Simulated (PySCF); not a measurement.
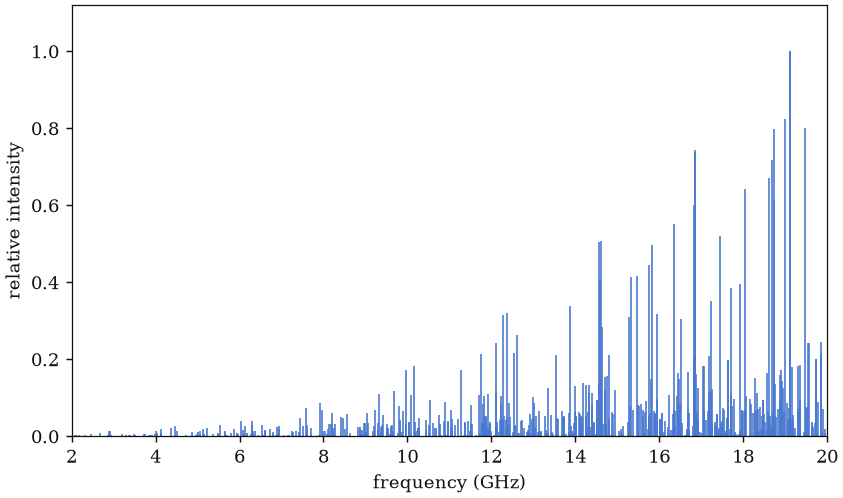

Simulated rotational absorption lines between 2 and 20 GHz at 10 K: rigid rotor with the equilibrium constants and dipole of one optimised conformer (PBE0-D3(BJ)/def2-SVP, PySCF), commonest isotopes; no centrifugal distortion, hyperfine structure, internal rotation or nuclear-spin weights; lines within 1 MHz of each other are summed.

Question: Which molecule gives this spectrum?
A. C₃H₈GeSi, SMILES C#C[C@@H]([SiH3])[GeH3], singlet
B. C₄H₇ClO, SMILES Cl[C@@H]1CCOC1
C. C₃H₇FSi, SMILES C[C@@H]1[SiH2][C@H]1F
D. C₅H₄FN (2-fluoropyridine), SMILES Fc1ccccn1

Answer: Option A. Rotational constants A, B, C = 2.790, 1.725, 1.133 GHz, |μa|, |μb|, |μc| = 0.31, 0.17, 0.37 D.

Note: coarse grid, loose stop and no frequency check, small forces are noise and the end may be a saddle.

Cost: 4 timed runs behind this (PBE0-D3(BJ)/def2-SVP geometry optimisation; inputs of 11 to 13 atoms) needed 20 to 37 s of wall time each, on one thread (processor not recorded).
